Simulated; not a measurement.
**BiOs: one candidate structure**

Where does BiOs go from the start given, CuAu (L1_0) type (P4/mmm, No. 123)?

Method: DFT PBE, scalar-relativistic, plane waves, PAW.

## (1) The system as given

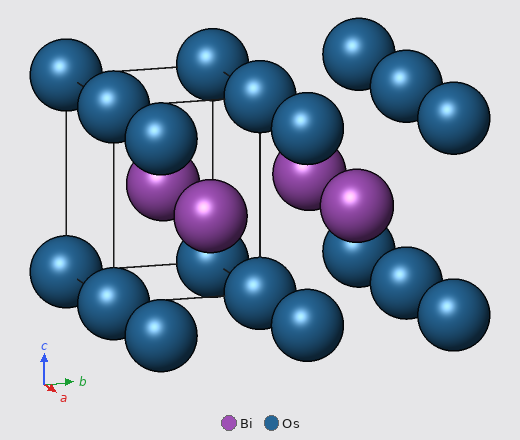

The starting structure, seen slightly off an axis (bismuth purple, osmium blue). 2×2×1 cells are drawn. Atoms on the faces are drawn again on the opposite ones.

Structure file:

```cif
data_structure
_symmetry_space_group_name_H-M 'P4/mmm'
_symmetry_Int_Tables_number 123
_cell_length_a 3.2771
_cell_length_b 3.2771
_cell_length_c 4.2954
_cell_angle_alpha 90.000
_cell_angle_beta 90.000
_cell_angle_gamma 90.000
_cell_volume 46.13
loop_
_atom_site_label
_atom_site_type_symbol
_atom_site_symmetry_multiplicity
_atom_site_Wyckoff_symbol
_atom_site_fract_x
_atom_site_fract_y
_atom_site_fract_z
_atom_site_occupancy
Bi1 Bi 1 d 0.50000 0.50000 0.50000 1
Os1 Os 1 a 0.00000 0.00000 0.00000 1
```

## (2) Quick check of gap, pressure and forces

Input file input.yaml:

```yaml
crystal:
  lattice:
    - [3.2771174584, 0.0, 0.0]
    - [0.0, 3.2771174584, 0.0]
    - [0.0, 0.0, 4.2953646687]
  atoms:
    - { symbol: Bi, position: [0.5, 0.5, 0.5] }
    - { symbol: Os, position: [0.0, 0.0, 0.0] }
basis:
  ecutwfc: 420
kpoints:
  mp_grid: { grid: [6, 6, 4] }
hamiltonian:
  xc: pbe
scf:
  occupations: { method: gaussian, width: 0.1 }
  lower_state_search: "off"
output:
  forces: true
  stress: true
  eigenvalues: true
```

The run is started by

```sh
$ dft run input.yaml --threads 1 --pin off --max-ram 2560MiB --backend cpu --events-out ev --progress --plain --runs-dir out
```

What it wrote, cut to the lines that bear on the results:

```text
Warning: RAYON_NUM_THREADS=1 ignored (pool sized by the plan → 1); use --threads N
[...]
Pseudopotentials: kind: paw
Pseudopotential: Bi, paw, valence charge 15, recommended cutoff 420 eV (normal), Bi.paw
Pseudopotential: Os, paw, valence charge 16, recommended cutoff 420 eV (normal), Os.paw
Functional definition: PBE
[...]
Crystal: 2 atoms, lattice volume = 46.130 Å³
Basis set: ecut = 420 eV, 903 PW (Γ), exchange–correlation on 48×48×60 points (8 copies of the dense FFT grid, shifted against one another)
Bands: 20, of which v1, the nominal top of the filled ones, is band 16 counted from 1 (15 counted from 0)
Symmetry: 16 space group operations
Space group: P4/mmm (ITA 123), of the structure as read, at distance tolerance 3.6e-5 Å
k-points: 30 of 144
[...]
SCF iter   1: F=—  HF=-23778.254886 eV  |F-HF|=—  |Δ(HF+E_count)|=         —  Δρ=6.86e-3  dr2=8.14e-3  ethr=1.77e-3  ⟨swp⟩=4.7  Hψ=2373  notcnv=0
[...]
SCF iter   6: F=-23778.254521 eV  HF=-23778.254521 eV  |F-HF|=4.86e-9  |Δ(HF+E_count)|=   1.09e-8  Δρ=6.50e-6  dr2=2.14e-8  ethr=3.23e-10  ⟨swp⟩=7.0  Hψ=2807  notcnv=0
[...]
SCF converged after 6 iterations
Free energy (F): -23778.254521 eV
[...]
E sigma→0 (E₀):  -23778.243742 eV
Entropy (-TS):   -0.021557 eV (-10.779 meV/atom)
Fermi energy:    15.153529 eV
[...]
--- Forces (eV/Å), atoms counted from 1 ---
  atom   1  Bi     0.00000000     0.00000000     0.00000000
  atom   2  Os     0.00000000     0.00000000     0.00000000
[...]
--- Stress (GPa, compression-positive) ---
      -10.344979       0.000000       0.000000
        0.000000     -10.344979       0.000000
        0.000000       0.000000     -20.330255
  P = ⅓ Tr σ = -13.6734 GPa (-136.734 kbar)
--- Band table (eV; the first three rows and the last of 30) ---
  k-point 0: bands = ["-70.0033", "-29.4422", "-29.4422", "-29.3521", "-7.7694", "-7.5612", "-7.4548", "-7.4407", "-7.4407", "2.1881", "12.2674", "12.7847", "13.2667", "15.0001", "15.0001", "15.6425", "16.1398", "18.0853", "18.0853", "24.6862"]
[...]
```

It took 1.6 s on 1 thread of Arm Neoverse V1, shared host; peak memory 0.31 GiB.

From the probe: pressure -13.7 GPa, largest force 0.00 eV/Å, gap on this mesh none (metal). With stress or forces this large, a rough relaxation on a coarse mesh goes ahead of the careful one.

## (3) Coarse relaxation

input.yaml, as its differences from that of step 2:

```diff
@@ -21 +21,6 @@
   eigenvalues: true
+relax:
+  adjacent_minimum: "off"
+  f_tol: 0.04
+  max_steps: 70
+  cell: { stress_tol: 0.4 }
```

The run is started by

```sh
$ dft run input.yaml --threads 1 --pin off --max-ram 2560MiB --backend cpu --events-out ev --progress --plain --runs-dir out
```

What it wrote:

```text
Warning: RAYON_NUM_THREADS=1 ignored (pool sized by the plan → 1); use --threads N
Engine: dft, aarch64-unknown-linux-gnu
[... 4 set-up lines as earlier in the session ...]
  parameter kappa = 0.804
  parameter beta = 0.06672455060314922
  exchange = pbe_x(kappa = kappa, mu = beta*pi^2/3)
  correlation = pbe_c(beta = beta)
Crystal: 2 atoms, lattice volume = 46.130 Å³
Basis set: ecut = 420 eV, 903 PW (Γ), exchange–correlation on 48×48×60 points (8 copies of the dense FFT grid, shifted against one another)
Bands: 20, of which v1, the nominal top of the filled ones, is band 16 counted from 1 (15 counted from 0)
[... 2 set-up lines as earlier in the session ...]
k-points: 30 of 144
Non-local potential: Bi, projectors of the file, l = 0: 2, l = 1: 2, l = 2: 2, l = 3: 2
Non-local potential: Os, projectors of the file, l = 0: 3, l = 1: 2, l = 2: 2, l = 3: 1
PAW form: soft (Blöchl's): semilocal exchange-correlation on the pseudo side does not see the compensation charge
PAW one-centre angular grid: Bi, 590 points (default); XC on 64 Gauss nodes
PAW one-centre angular grid: Os, 590 points (default); XC on 64 Gauss nodes
Initial density: superposition of atomic densities (neutral atoms: chi_scale 0, normalization atom), corrected by the library's trained network
Initial wavefunctions: pseudopotential atomic-orbital guess
Functional: x = pbe(κ = 0.804, μ = 0.2195149727645171), c = pbe(β = 0.06672455060314922)
SCF iter   1: F=—  HF=-23778.254886 eV  |F-HF|=—  |Δ(HF+E_count)|=         —  Δρ=6.86e-3  dr2=8.14e-3  ethr=1.77e-3  ⟨swp⟩=4.7  Hψ=2373  notcnv=0
preconditioner: auto → Kerker (q_TF=auto, 2.553 Å⁻¹)  [metal: Δε(μ)=0.026 eV  Ē_g=15.420 eV  σ=0.100 eV  W_gap=0.14  n_scr=14 (ndim 8)  ℏωp=26.2 eV  f_vac=0.000  D(μ)=4.09/eV (n_scr^D=48)]
SCF iter   2: F=—  HF=-23778.254735 eV  |F-HF|=—  |Δ(HF+E_count)|=   1.51e-4  Δρ=3.26e-3  dr2=2.22e-3  ethr=2.62e-5  ⟨swp⟩=2.0  Hψ=970  notcnv=0
SCF iter   3: F=—  HF=-23778.254575 eV  |F-HF|=—  |Δ(HF+E_count)|=   1.60e-4  Δρ=4.43e-4  dr2=1.14e-4  ethr=7.15e-6  ⟨swp⟩=1.2  Hψ=620  notcnv=0
SCF iter   4: F=—  HF=-23778.254571 eV  |F-HF|=—  |Δ(HF+E_count)|=   3.78e-6  Δρ=1.03e-4  dr2=8.77e-6  ethr=3.68e-7  ⟨swp⟩=2.2  Hψ=753  notcnv=0
SCF iter   5: F=—  HF=-23778.254521 eV  |F-HF|=—  |Δ(HF+E_count)|=   5.04e-5  Δρ=2.51e-5  dr2=3.18e-7  ethr=2.83e-8  ⟨swp⟩=2.3  Hψ=825  notcnv=0
SCF iter   6: F=-23778.254521 eV  HF=-23778.254521 eV  |F-HF|=4.85e-9  |Δ(HF+E_count)|=   1.20e-8  Δρ=6.50e-6  dr2=2.14e-8  ethr=3.23e-10  ⟨swp⟩=7.0  Hψ=2808  notcnv=0
SCF 1 converged in 6 iterations: F = -23778.254521 eV  dr2 = 2.14e-8
relax step   1: F+E_penalty+E_count = -23778.25452101 eV  Δ(F+E_penalty+E_count) = +0.000e0 eV  max|allowed force component| = 2.781e-28 eV/Å  Δτ_max = 0.0000 Å  P = -13.673 GPa  Ω = 46.130 Å³  (6 SCF iters, dr2 threshold 1.00e-7 eV, accepted)
Crystal: 2 atoms, lattice volume = 41.937 Å³
Basis set: ecut = 420 eV, 837 PW (Γ), exchange–correlation on 48×48×60 points (8 copies of the dense FFT grid, shifted against one another)
Initial density: handed on by an earlier stage of this run
Initial wavefunctions: those handed on with the density
iter 1 solved again at ethr=8.21e-5 eV; its pass at ethr=3.10e-3 eV (dr2=2.54e-2 eV) is discarded
SCF iter   1: F=—  HF=-23778.594616 eV  |F-HF|=—  |Δ(HF+E_count)|=         —  Δρ=8.02e-3  dr2=2.58e-2  ethr=8.21e-5  ⟨swp⟩=1.9  Hψ=3550  notcnv=0
preconditioner: auto → Kerker (q_TF=auto, 2.594 Å⁻¹)  [metal: Δε(μ)=0.021 eV  Ē_g=15.919 eV  σ=0.100 eV  W_gap=0.12  n_scr=14 (ndim 8)  ℏωp=27.5 eV  f_vac=0.000  D(μ)=3.37/eV (n_scr^D=36)]
SCF iter   2: F=—  HF=-23778.591735 eV  |F-HF|=—  |Δ(HF+E_count)|=   2.88e-3  Δρ=4.12e-3  dr2=8.98e-3  ethr=8.21e-5  ⟨swp⟩=1.0  Hψ=600  notcnv=0
SCF iter   3: F=—  HF=-23778.590082 eV  |F-HF|=—  |Δ(HF+E_count)|=   1.65e-3  Δρ=6.74e-4  dr2=4.33e-4  ethr=2.90e-5  ⟨swp⟩=1.2  Hψ=605  notcnv=0
SCF iter   4: F=—  HF=-23778.589953 eV  |F-HF|=—  |Δ(HF+E_count)|=   1.30e-4  Δρ=1.95e-4  dr2=1.08e-5  ethr=1.40e-6  ⟨swp⟩=1.9  Hψ=644  notcnv=0
SCF iter   5: F=—  HF=-23778.589945 eV  |F-HF|=—  |Δ(HF+E_count)|=   7.55e-6  Δρ=3.46e-5  dr2=3.65e-7  ethr=3.47e-8  ⟨swp⟩=2.1  Hψ=806  notcnv=0
SCF iter   6: F=-23778.589945 eV  HF=-23778.589945 eV  |F-HF|=6.59e-9  |Δ(HF+E_count)|=   5.06e-8  Δρ=9.38e-6  dr2=2.18e-8  ethr=6.45e-10  ⟨swp⟩=6.2  Hψ=2604  notcnv=0
SCF 2 converged in 6 iterations: F = -23778.589945 eV  dr2 = 2.18e-8
relax step   2: F+E_penalty+E_count = -23778.58994490 eV  Δ(F+E_penalty+E_count) = -3.354e-1 eV  max|allowed force component| = 1.913e-29 eV/Å  Δτ_max = 0.0000 Å  P = -6.732 GPa  Ω = 41.937 Å³  energy of the carried Pulay correction = +1.219e-3 eV  (6 SCF iters, dr2 threshold 2.00e-7 eV, accepted)
Crystal: 2 atoms, lattice volume = 39.772 Å³
Basis set: ecut = 420 eV, 781 PW (Γ), exchange–correlation on 48×48×60 points (8 copies of the dense FFT grid, shifted against one another)
iter 1 solved again at ethr=4.15e-5 eV; its pass at ethr=3.10e-3 eV (dr2=1.29e-2 eV) is discarded
SCF iter   1: F=—  HF=-23778.758128 eV  |F-HF|=—  |Δ(HF+E_count)|=         —  Δρ=4.94e-3  dr2=1.34e-2  ethr=4.15e-5  ⟨swp⟩=1.8  Hψ=3600  notcnv=0
preconditioner: auto → Kerker (q_TF=auto, 2.617 Å⁻¹)  [metal: Δε(μ)=0.056 eV  Ē_g=16.293 eV  σ=0.100 eV  W_gap=0.31  n_scr=14 (ndim 8)  ℏωp=28.2 eV  f_vac=0.000  D(μ)=1.78/eV (n_scr^D=18)]
SCF iter   2: F=—  HF=-23778.755758 eV  |F-HF|=—  |Δ(HF+E_count)|=   2.37e-3  Δρ=2.68e-3  dr2=2.90e-3  ethr=4.15e-5  ⟨swp⟩=1.2  Hψ=606  notcnv=0
SCF iter   3: F=—  HF=-23778.754987 eV  |F-HF|=—  |Δ(HF+E_count)|=   7.71e-4  Δρ=9.35e-4  dr2=5.41e-4  ethr=9.34e-6  ⟨swp⟩=1.3  Hψ=621  notcnv=0
SCF iter   4: F=—  HF=-23778.754829 eV  |F-HF|=—  |Δ(HF+E_count)|=   1.58e-4  Δρ=2.59e-4  dr2=3.25e-5  ethr=1.74e-6  ⟨swp⟩=2.1  Hψ=759  notcnv=0
SCF iter   5: F=—  HF=-23778.754809 eV  |F-HF|=—  |Δ(HF+E_count)|=   2.06e-5  Δρ=6.98e-5  dr2=1.98e-6  ethr=1.05e-7  ⟨swp⟩=2.1  Hψ=926  notcnv=0
SCF iter   6: F=-23778.754808 eV  HF=-23778.754808 eV  |F-HF|=5.47e-8  |Δ(HF+E_count)|=   3.70e-7  Δρ=1.54e-5  dr2=1.14e-7  ethr=6.45e-10  ⟨swp⟩=4.0  Hψ=2710  notcnv=0
SCF 3 converged in 6 iterations: F = -23778.754808 eV  dr2 = 1.14e-7
relax step   3: F+E_penalty+E_count = -23778.75480834 eV  Δ(F+E_penalty+E_count) = -1.649e-1 eV  max|allowed force component| = 1.282e-29 eV/Å  Δτ_max = 0.0000 Å  P = -1.501 GPa  Ω = 39.772 Å³  energy of the carried Pulay correction = +1.874e-3 eV  (6 SCF iters, dr2 threshold 2.00e-7 eV, accepted)
[... 11 lines left out ...]
relax step   4: F+E_penalty+E_count = -23778.81521960 eV  Δ(F+E_penalty+E_count) = -6.041e-2 eV  max|allowed force component| = 1.254e-28 eV/Å  Δτ_max = 0.0000 Å  P = +2.465 GPa  Ω = 38.784 Å³  energy of the carried Pulay correction = +2.159e-3 eV  (6 SCF iters, dr2 threshold 2.00e-7 eV, accepted)
[... 10 lines left out ...]
relax step   5: F+E_penalty+E_count = -23778.83510748 eV  Δ(F+E_penalty+E_count) = -1.989e-2 eV  max|allowed force component| = 5.128e-30 eV/Å  Δτ_max = 0.0000 Å  P = +0.602 GPa  Ω = 39.364 Å³  energy of the carried Pulay correction = +1.945e-3 eV  (6 SCF iters, dr2 threshold 2.00e-7 eV, accepted)
[... 11 lines left out ...]
relax step   6: F+E_penalty+E_count = -23778.87647507 eV  Δ(F+E_penalty+E_count) = -4.137e-2 eV  max|allowed force component| = 1.972e-29 eV/Å  Δτ_max = 0.0000 Å  P = +0.485 GPa  Ω = 39.678 Å³  energy of the carried Pulay correction = +1.801e-3 eV  (6 SCF iters, dr2 threshold 2.00e-7 eV, accepted)
[... 11 lines left out ...]
relax step   7: F+E_penalty+E_count = -23778.81902795 eV  Δ(F+E_penalty+E_count) = +5.745e-2 eV  max|allowed force component| = 3.155e-29 eV/Å  Δτ_max = 0.0000 Å  P = +0.308 GPa  Ω = 39.842 Å³  energy of the carried Pulay correction = +1.695e-3 eV  (6 SCF iters, dr2 threshold 2.00e-7 eV, rejected (line search))
[... 13 lines left out ...]
relax step   8: F+E_penalty+E_count = -23778.88178493 eV  Δ(F+E_penalty+E_count) = -5.310e-3 eV  max|allowed force component| = 1.952e-29 eV/Å  Δτ_max = 0.0000 Å  P = +0.095 GPa  Ω = 39.816 Å³  energy of the carried Pulay correction = +1.733e-3 eV  (8 SCF iters, accepted)
[... 9 lines left out ...]
relax step   9: F+E_penalty+E_count = -23778.88506273 eV  Δ(F+E_penalty+E_count) = -3.278e-3 eV  max|allowed force component| = 5.916e-30 eV/Å  Δτ_max = 0.0000 Å  P = -0.045 GPa  Ω = 39.832 Å³  energy of the carried Pulay correction = +1.737e-3 eV  (5 SCF iters, dr2 threshold 2.00e-7 eV, accepted)
Basis set: ecut = 420 eV, 751 PW (Γ), exchange–correlation on 48×48×48 points (8 copies of the dense FFT grid, shifted against one another)
Initial wavefunctions: pseudopotential atomic-orbital guess (no wavefunctions were taken with the density)
iter 1 solved again at ethr=2.55e-8 eV; its pass at ethr=3.10e-3 eV (dr2=7.91e-6 eV) is discarded
SCF iter   1: F=—  HF=-23778.883909 eV  |F-HF|=—  |Δ(HF+E_count)|=         —  Δρ=5.91e-4  dr2=5.93e-6  ethr=2.55e-8  ⟨swp⟩=4.1  Hψ=4447  notcnv=0
preconditioner: auto → Kerker (q_TF=auto, 2.617 Å⁻¹)  [metal: Δε(μ)=0.070 eV  Ē_g=16.229 eV  σ=0.100 eV  W_gap=0.38  n_scr=18 (ndim 8)  ℏωp=28.2 eV  f_vac=0.000  D(μ)=2.64/eV (n_scr^D=26)]
SCF iter   2: F=—  HF=-23778.884077 eV  |F-HF|=—  |Δ(HF+E_count)|=   1.67e-4  Δρ=3.02e-4  dr2=1.54e-6  ethr=1.91e-8  ⟨swp⟩=1.0  Hψ=600  notcnv=0
SCF iter   3: F=—  HF=-23778.884158 eV  |F-HF|=—  |Δ(HF+E_count)|=   8.16e-5  Δρ=8.45e-6  dr2=1.47e-8  ethr=4.97e-9  ⟨swp⟩=2.4  Hψ=897  notcnv=0
SCF iter   4: F=-23778.884158 eV  HF=-23778.884158 eV  |F-HF|=1.60e-9  |Δ(HF+E_count)|=   7.87e-9  Δρ=2.40e-6  dr2=7.78e-10  ethr=4.13e-12  ⟨swp⟩=6.6  Hψ=2743  notcnv=0
SCF 10 converged in 4 iterations: F = -23778.884158 eV  dr2 = 7.78e-10
relax step  10: F+E_penalty+E_count = -23778.88415825 eV  Δ(F+E_penalty+E_count) = +9.045e-4 eV  max|allowed force component| = 5.522e-30 eV/Å  Δτ_max = 0.0000 Å  P = -0.048 GPa  Ω = 39.832 Å³  stress off target by 1.60e-1 GPa  SCF on the basis re-selected at this cell (its energy is not comparable with the rows above)  (4 SCF iters)
basis re-selected at this cell: Δ(F+E_penalty+E_count) = +9.045e-4 eV, ΔP = -0.004 GPa vs the last step (what re-selecting the basis moved, of the pressure what is left beyond the Pulay correction that the steps carried, after the strain that the cell walked since its last selection, with what the two solves' SCF thresholds leave and, on support functions, any second-order correction that the steps lacked; it is no measure of the basis error at this ecutwfc). The dense FFT grid was sized anew with the basis: this SCF ran on 24×24×24 points, the steps before it on 24×24×30, so part of this shift can come from that change (see relax.cell in the input reference). This SCF's stress stands 1.60e-1 GPa from its target on what of the cell is left free (relax.cell.stress_tol is 4.00e-1 GPa) and its largest allowed force component is 5.52e-30 eV/Å (relax.f_tol is 4.00e-2 eV/Å): within both
SCF converged after 4 iterations
Free energy (F): -23778.884158 eV
Harris-Foulkes:  -23778.884158 eV  (|F-HF|=1.60e-9)
Internal energy: -23778.870982 eV  (E = F + TS)
E sigma→0 (E₀):  -23778.877570 eV
Entropy (-TS):   -0.013176 eV (-6.588 meV/atom)
Fermi energy:    18.652213 eV
--- Per-component energies (eV) ---
  E_band       = -148.819267
  E_kinetic    = 869.844626
  E_local      = -2198.380165  (includes V_loc(G=0)·N_el)
  E_nonlocal   = 559.826308
  E_hartree    = 773.084669
  E_xc         = -417.682263
  E_vxc        = -428.000485  (∫ρ·V_xc dr)
  E_paw        = -19676.932078  (= ΣΔE_a)
  E_vpaw       = -498.278490  (= ΣTr[D̂ρ^β])
  E_aug_tail   = -0.000505  (compensation charges beyond the density's cutoff)
  E_ewald      = -3688.631575
  E_smearing   = -0.013176  (= −TS)
  E_closure    = -0.000000  (closes the sum)
  Σ components = -23778.884158   (vs F -23778.884158, Δ=0.00e0)
--- Forces (eV/Å), atoms counted from 1 ---
  atom   1  Bi    -0.00000000     0.00000000     0.00000000
  atom   2  Os    -0.00000000     0.00000000     0.00000000
  max |Σ_I F_I| component: 1.42e-29 eV/Å
--- Stress (GPa, compression-positive) ---
        0.007795       0.000000       0.000000
        0.000000       0.007795       0.000000
        0.000000       0.000000      -0.160473
  P = ⅓ Tr σ = -0.0483 GPa (-0.483 kbar)
--- Band table (eV; the first three rows and the last of 30) ---
  k-point 0: bands = ["-67.0459", "-26.5119", "-26.4966", "-26.4966", "-4.4785", "-4.4583", "-4.2671", "-4.2603", "-4.2603", "4.5086", "15.3405", "15.3819", "17.9033", "17.9609", "17.9609", "19.3240", "19.3240", "19.7007", "20.8220", "28.3344"]
  k-point 1: bands = ["-67.0452", "-26.5393", "-26.4946", "-26.4946", "-4.4503", "-4.3739", "-4.2882", "-4.2882", "-4.2613", "5.3495", "13.6870", "15.4918", "16.4833", "16.4833", "17.7049", "17.8709", "21.8179", "21.8179", "23.7289", "26.7896"]
  k-point 2: bands = ["-67.0446", "-26.5666", "-26.4927", "-26.4927", "-4.4424", "-4.3158", "-4.3158", "-4.2690", "-4.2556", "6.7899", "10.8308", "15.6098", "15.7694", "15.7694", "17.8384", "19.0158", "24.5098", "24.9349", "24.9349", "25.7473"]
  k-point 29: bands = ["-67.0427", "-26.5576", "-26.5324", "-26.5324", "-4.3747", "-4.3747", "-4.3694", "-4.1647", "-4.1575", "9.7586", "12.9336", "12.9607", "12.9607", "18.9486", "19.0027", "20.8551", "20.8811", "20.8811", "21.3309", "22.6933"]
--- Relaxed structure (9 steps of the walk, 8 accepted, 1 SCFs on fresh bases) ---
  F+E_penalty+E_count = -23778.88415825 eV   max|allowed force component| = 5.522e-30 eV/Å   (the final SCF, on the basis selected at the relaxed cell)
  cell:  # Å, volume = 39.8319 Å³
    - [3.433241723824789, -1.7598317199036723e-33, 0.0]
    - [-1.9358148918940395e-33, 3.433241723824789, 0.0]
    - [0.0, 0.0, 3.37926402893567]
  atoms:
    - { symbol: Bi, position: [0.5, 0.5, 0.49999999999999994] }
    - { symbol: Os, position: [-9.527009743826262e-35, -5.142289596667669e-35, 0.0] }
```

Run time: 18 s. Hardware: 1 thread of Arm Neoverse V1, shared host; peak memory 0.33 GiB.

Relaxation path:

```
step  energy from step 1 (eV/cell)  largest force component (eV/Å)  pressure (GPa)  volume (Å³)
   1                        0.0000                          0.0000          -13.67        46.13
   2                       -0.3354                          0.0000           -6.73        41.94
   3                       -0.5003                          0.0000           -1.50        39.77
   4                       -0.5607                          0.0000            2.47        38.78
   5                       -0.5806                          0.0000            0.60        39.36
   6                       -0.6220                          0.0000            0.48        39.68
   7                       -0.5645                          0.0000            0.31        39.84
   8                       -0.6273                          0.0000            0.09        39.82
   9                       -0.6305                          0.0000           -0.04        39.83
  10                       -0.6296                          0.0000           -0.05        39.83
```

Step 1 is the start. Step 10 repeats the geometry before it on a plane-wave basis chosen anew for that cell, so its energy need not be comparable with the rows above. Step 7 was tried and not accepted.

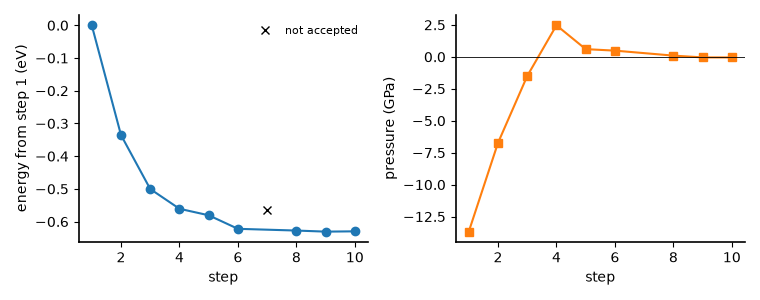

Energy and pressure along the relaxation.

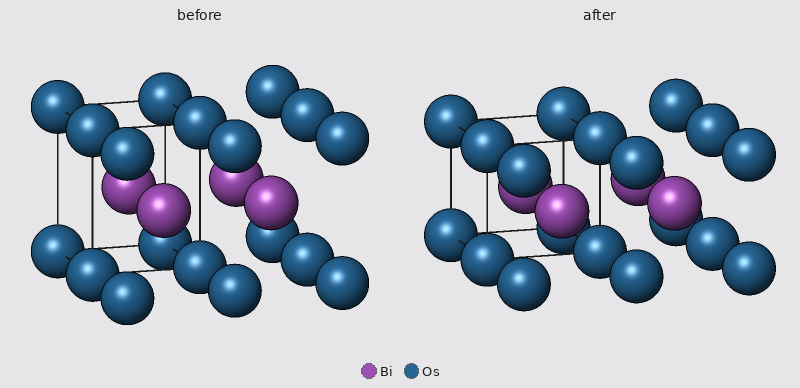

The structure before (left) and after (right) the relaxation, drawn at the same scale.

|  | before | after | change |
| --- | --- | --- | --- |
| a (Å) | 3.277 | 3.433 | +4.8 % |
| b (Å) | 3.277 | 3.433 | +4.8 % |
| c (Å) | 4.295 | 3.379 | -21.3 % |
| volume (Å³/atom) | 23.07 | 19.92 | -13.7 % |
| shortest distance (Å) | 3.159 | 2.958 | -6.4 % |
| space group (0.01 Å) | P4/mmm | P4/mmm | same |

The run keeps the 16 symmetry operations of the start, so it could not have lowered the symmetry.

[end of part 1 of 2]
